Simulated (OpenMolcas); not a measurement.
## Excited-state calculation, with input and output: SiH (part 1 of 4)

System: SiH, multiplicity 2, SMILES [SiH].
Method: CASPT2/cc-pVDZ (OpenMolcas 26.06).

The geometry comes from this level: PBE0-D4/def2-TZVP.

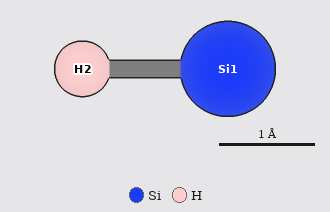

The input geometry (ball-and-stick view, seen on its broad side; atoms are numbered from 1 in the order of the input). Bond lengths as drawn: H–Si 1.53 Å.

### The input
```
>>> EXPORT MOLCAS_PRINT=2

&gateway
 baslib=$CurrDir
 coord=struct.xyz
 basis=cc-pVDZ
 group=NoSym

&seward

&rasscf
 fileorb=$CurrDir/step2.RasOrb
 spin=2
 nactel=5 0 0
 inactive=5
 ras2=5
 ciroot=4 4 1
 orblisting=Nothing

&caspt2
 xmultistate=all
 imaginary=0.2
 frozen=5

&rassi
 nrofjobiphs=1 all
 iphnames
 JOBMIX
 ejob
```

### File struct.xyz
```
2

Si     0.000000     0.000000    -0.007580
H      0.000000     0.000000     1.524140
```

Run on 1 thread of AMD EPYC (Zen 3), 176 GiB of memory available, shared host.

Launch command:
```bash
export MOLCAS_MEM=1860
pymolcas step10.input > step10.log
```

### Log
```
--- Start Module: gateway ---

                                              &GATEWAY

                       available to each process: 1.9 GB of memory, 1 thread

 Basis Set     1 Label: SI.CC-PVDZ
 Basis set is read from library:.
 basistype.tbl is not found

 Basis Set     2 Label: H.CC-PVDZ
 Basis set is read from library:.
 basistype.tbl is not found

++    Symmetry information:
      ---------------------

                    Character Table for C1

                             E
                    a        1  x, y, xy, Rz, z, xz, Ry, yz, Rx, I
--

++    Basis set information:
      ----------------------

      Basis set label: SI.CC-PVDZ.........

      Electronic valence basis set:
      ------------------
      Associated Effective Charge  14.000000 au
      Associated Actual Charge     14.000000 au
      Nuclear Model: Point charge

      Shell  nPrim  nBasis  Cartesian Spherical Contaminant
         s      12       4        X
         p       8       3        X
         d       1       1                 X

      Basis set label: H.CC-PVDZ.........

      Electronic valence basis set:
      ------------------
      Associated Effective Charge   1.000000 au
      Associated Actual Charge      1.000000 au
      Nuclear Model: Point charge

      Shell  nPrim  nBasis  Cartesian Spherical Contaminant
         s       4       2        X
         p       1       1        X
--

++    Molecular structure info:
      -------------------------

                    ************************************************
                    **** Cartesian Coordinates / bohr, angstrom ****
                    ************************************************

     Center  Label                x              y              z                     x              y              z
        1      SI1              0.000000       0.000000      -0.014324              0.000000       0.000000      -0.007580
        2      H2               0.000000       0.000000       2.880207              0.000000       0.000000       1.524140
--

            Nuclear Potential Energy              4.83670707 au

--- Stop Module: gateway /rc=_RC_ALL_IS_WELL_ ---

--- Start Module: seward ---

                                              &SEWARD

                       available to each process: 1.9 GB of memory, 1 thread

               SEWARD will generate:
                  Multipole Moment integrals up to order  2
                  Kinetic Energy integrals
                  Nuclear Attraction integrals (point charge)
                  One-Electron Hamiltonian integrals
                  Velocity integrals
                  Orbital angular momentum around (  0.0000   0.0000   0.0863 )
                  Velocity quadrupole around (  0.0000   0.0000   0.0863 )
                  Two-Electron Repulsion integrals

                   Integrals are discarded if absolute value <: 1.00E-14
                   Integral cutoff threshold is set to       <: 1.00E-16

            Nuclear Potential Energy              4.83670707 au

      Basis set specifications :
      Symmetry species         a
      Basis functions           23

--- Stop Module: seward /rc=_RC_ALL_IS_WELL_ ---
--- Module seward spent 1 second ---

--- Start Module: rasscf ---

                                              &RASSCF

                       available to each process: 1.9 GB of memory, 1 thread

      Header of the ONEINT file:
      --------------------------

      OrdInt status: non-squared

      Cartesian coordinates in angstrom:
      -----------------------------------------------------
      No.  Label        X            Y            Z
      -----------------------------------------------------
       1   SI1        0.00000000   0.00000000  -0.00758000
       2   H2         0.00000000   0.00000000   1.52414000
      -----------------------------------------------------
      Nuclear repulsion energy =    4.83670707

++    Wave function specifications:
      -----------------------------

      Number of closed shell electrons          10
      Number of electrons in active shells       5
      Max number of holes in RAS1 space          0
      Max nr of electrons in RAS3 space          0
      Number of inactive orbitals                5
      Number of active orbitals                  5
      Number of secondary orbitals              13
      Spin quantum number                      0.5
      State symmetry                             1
--

++    Orbital specifications:
      -----------------------

      Symmetry species                           1
                                                 a
      Frozen orbitals                            0
      Inactive orbitals                          5
      Active orbitals                            5
      RAS1 orbitals                              0
      RAS2 orbitals                              5
      RAS3 orbitals                              0
      Secondary orbitals                        13
      Deleted orbitals                           0
      Number of basis functions                 23
--

++    CI expansion specifications:
      ----------------------------

      Number of CSFs                            75
      Number of determinants                   100
      Number of root(s) required                 4
      Root chosen for geometry opt.              4
      CI roots used                              1     2     3     4
      weights                                0.250 0.250 0.250 0.250
      highest root included in the CI            4
      max. size of the explicit Hamiltonian     75
--

++    Optimization specifications:
      ----------------------------

      RASSCF algorithm: Conventional
      Maximum number of macro iterations       200
      Maximum number of SX iterations          100
      Threshold for RASSCF energy            1.000E-08
      Threshold for max MO rotation          1.000E-01
      Threshold for max BLB element          1.000E-04
      Level shift parameter                  5.000E-01
      Make Quasi-Newton update
--

      The MO-coefficients are taken from the file:
      step2.RasOrb
      Title: RASSCF average (pseudo-natural) orbitals

      Total molecular charge    0.00

      ************************************************************************************************************************
      *                                            Wave function control section                                             *
      ************************************************************************************************************************

                                         RASSCF iterations: Energy and convergence statistics
                                         ----------------------------------------------------

          iter iter root      energy       change     param      element    value   shift minimum  type update hh:mm:ss
 Nr of preliminary CI iterations:   1
        1   1   32    0  -289.35607527    0.00E+00   2.50E-01*   9  12 1 -7.31E-02*  0.08   0.00    SX    NO    0:00:00
        2   1   12    0  -289.38603343   -3.00E-02*  6.16E-02    9  12 1 -2.37E-02*  0.02   0.00    SX    NO    0:00:00
        3   1   10    0  -289.38941440   -3.38E-03*  2.24E-02    9  12 1 -1.02E-02*  0.01   0.00    SX    NO    0:00:00
        4   1    9    0  -289.38994950   -5.35E-04* -9.82E-03    9  12 1 -3.51E-03*  0.01   0.00    SX    NO    0:00:00
        5   1    9    0  -289.39004169   -9.22E-05* -8.31E-03    7  20 1  1.28E-03*  0.01   1.87    LS   YES    0:00:00
        6   1    9    0  -289.39006820   -2.65E-05*  7.50E-03    8  17 1  7.29E-04*  0.01   1.07    QN   YES    0:00:00
        7   1    9    0  -289.39007858   -1.04E-05*  1.03E-02    8  17 1  4.28E-04*  0.01   2.41    LS   YES    0:00:00
        8   1    8    0  -289.39008398   -5.41E-06* -1.91E-03    4  14 1  3.90E-04*  0.01   1.02    QN   YES    0:00:00
        9   1    8    0  -289.39008468   -6.93E-07* -1.42E-03    4  14 1  1.03E-04*  0.01   1.75    LS   YES    0:00:00
       10   1    8    0  -289.39008484   -1.59E-07* -5.53E-04    4  14 1 -1.40E-04*  0.01   1.02    QN   YES    0:00:00
       11   1    6    0  -289.39008491   -7.13E-08*  2.67E-04    4  14 1 -5.50E-05   0.01   1.43    QN   YES    0:00:00
       12   1    5    0  -289.39008492   -9.27E-09   3.56E-05    7  13 1 -4.67E-06   0.01   1.05    QN   YES    0:00:00
      Convergence after 12 iterations
       13   1    5    0  -289.39008492   -1.98E-10   3.56E-05    4  14 1  2.56E-06   0.01   1.05    QN   YES    0:00:00

      ************************************************************************************************************************
                                                      Wave function printout:
                       occupation of active orbitals, and spin coupling of open shells (u,d: Spin up or down)
      ************************************************************************************************************************

      Note: transformation to natural orbitals
      has been made, which may change the order of the CSFs.

      printout of CI-coefficients larger than  0.05 for root  1
      energy=    -289.450799
      conf/sym  11111     Coeff  Weight
             1  22u00  -0.98092 0.96221
             9  u2d0u  -0.05196 0.00270
            30  20u20  -0.09230 0.00852
            33  20u02  -0.08885 0.00789
            34  udu20   0.08600 0.00740
            37  udu02  -0.05485 0.00301
            38  02u20  -0.06645 0.00442

      printout of CI-coefficients larger than  0.05 for root  2
      energy=    -289.448016
      conf/sym  11111     Coeff  Weight
             4  220u0  -0.98388 0.96803
            10  202u0   0.07290 0.00531
            12  ud2u0  -0.07777 0.00605
            14  022u0   0.07041 0.00496
            55  200u2  -0.09098 0.00828
            57  ud0u2  -0.05496 0.00302

      printout of CI-coefficients larger than  0.05 for root  3
      energy=    -289.333036
      conf/sym  11111     Coeff  Weight
             6  2udu0  -0.92262 0.85122
             8  u2du0  -0.06110 0.00373
            16  2uud0  -0.31949 0.10207
            18  u2ud0   0.08378 0.00702
            35  ududu   0.09484 0.00899
            36  uduud  -0.12261 0.01503
            44  uudud   0.05265 0.00277
            63  0udu2  -0.06230 0.00388

      printout of CI-coefficients larger than  0.05 for root  4
      energy=    -289.328489
      conf/sym  11111     Coeff  Weight
             2  2u200   0.69962 0.48948
            13  ud20u  -0.08850 0.00783
            22  2u020  -0.69544 0.48364
            56  ud02u   0.08620 0.00743

      Natural orbitals and occupation numbers for root  1
      sym 1:   1.976897   1.951899   1.000000   0.041531   0.029673

      Natural orbitals and occupation numbers for root  2
      sym 1:   1.977075   1.961118   0.033377   1.000000   0.028429

      Natural orbitals and occupation numbers for root  3
      sym 1:   1.951658   1.009646   1.000000   1.000000   0.038696

      Natural orbitals and occupation numbers for root  4
      sym 1:   1.970557   1.000505   1.005318   0.994384   0.029235

      ************************************************************************************************************************
      *                                                    Final results                                                     *
      ************************************************************************************************************************

++    Final optimization conditions:
      ------------------------------

      Average CI energy                            -289.39008492
      RASSCF energy for state  4                   -289.32848910
      Super-CI energy                                -0.00000000
      RASSCF energy change                           -0.00000000
      Max change in MO coefficients              -1.435E-04
      Max non-diagonal density matrix element     3.555E-05
      Maximum BLB matrix element                  2.557E-06
      (orbital pair   4,  14 in symmetry   1)
      Norm of electronic gradient            3.910E-02
--

      Final state energy(ies):
      ------------------------

::    RASSCF root number  1 Total energy:   -289.45079858
::    RASSCF root number  2 Total energy:   -289.44801604
::    RASSCF root number  3 Total energy:   -289.33303595
::    RASSCF root number  4 Total energy:   -289.32848910
      Von Neumann Entropy (Root   1) =  0.75705

      Mulliken population analysis for root number:  1
      -----------------------------------------------

++    Molecular charges:
      ------------------

      Mulliken charges per centre
      ---------------------------

                SI1     H2
      Total   13.9152  1.0848

      N-E      0.0848 -0.0848

      Total electronic charge=   15.000000

      Total            charge=   -0.000000
--

      Expectation values of various properties for root number:  1
      -----------------------------------------------------------

++    Molecular properties:
      ---------------------

      Charge (e):
                      =   -0.0000
      Dipole Moment (debye):
      Origin of the operator (angstrom)=    0.0000    0.0000    0.0457
                   X= -1.8391E-12               Y= -9.4954E-13               Z=  2.9112E-01           Total=  2.9112E-01
      Quadrupole Moment (debye*angstrom):
      Origin of the operator (angstrom)=    0.0000    0.0000    0.0457
                  XX= -1.5122E+01              XY= -2.0087E+00              XZ=  3.2749E-12              YY= -1.3092E+01
                  YZ=  1.9539E-12              ZZ= -1.6577E+01
      In traceless form (debye*angstrom)
                  XX= -2.8794E-01              XY= -3.0131E+00              XZ=  4.9123E-12              YY=  2.7571E+00
                  YZ=  2.9308E-12              ZZ= -2.4692E+00
--

      Mulliken spin population analysis for root number:  1
      ---------------------------------------------------

++    Molecular charges:
      ------------------

      Mulliken spin population per centre
      ---------------------------

                SI1     H2
      Total    1.0355 -0.0355

      Total electronic spin=    1.000000
--

      Von Neumann Entropy (Root   2) =  0.72999

      Mulliken population analysis for root number:  2
      -----------------------------------------------

++    Molecular charges:
      ------------------

      Mulliken charges per centre
      ---------------------------

                SI1     H2
      Total   13.9095  1.0905

      N-E      0.0905 -0.0905

      Total electronic charge=   15.000000

      Total            charge=   -0.000000
--

      Expectation values of various properties for root number:  2
      -----------------------------------------------------------

++    Molecular properties:
      ---------------------

      Charge (e):
                      =   -0.0000
      Dipole Moment (debye):
      Origin of the operator (angstrom)=    0.0000    0.0000    0.0457
                   X=  2.1820E-12               Y=  1.6942E-12               Z=  4.2684E-01           Total=  4.2684E-01
      Quadrupole Moment (debye*angstrom):
      Origin of the operator (angstrom)=    0.0000    0.0000    0.0457
                  XX= -1.2977E+01              XY=  2.0823E+00              XZ= -7.6098E-12              YY= -1.5082E+01
                  YZ= -5.2253E-12              ZZ= -1.6587E+01
      In traceless form (debye*angstrom)
                  XX=  2.8569E+00              XY=  3.1235E+00              XZ= -1.1415E-11              YY= -2.9969E-01
                  YZ= -7.8379E-12              ZZ= -2.5572E+00
--

      Mulliken spin population analysis for root number:  2
      ---------------------------------------------------

++    Molecular charges:
      ------------------
```

Timing: the OpenMolcas run behind this (2 atoms in its input) took 7.8 s of wall time on one thread of AMD EPYC 7R43 (Zen 3). The machine was shared, so the time is rough.
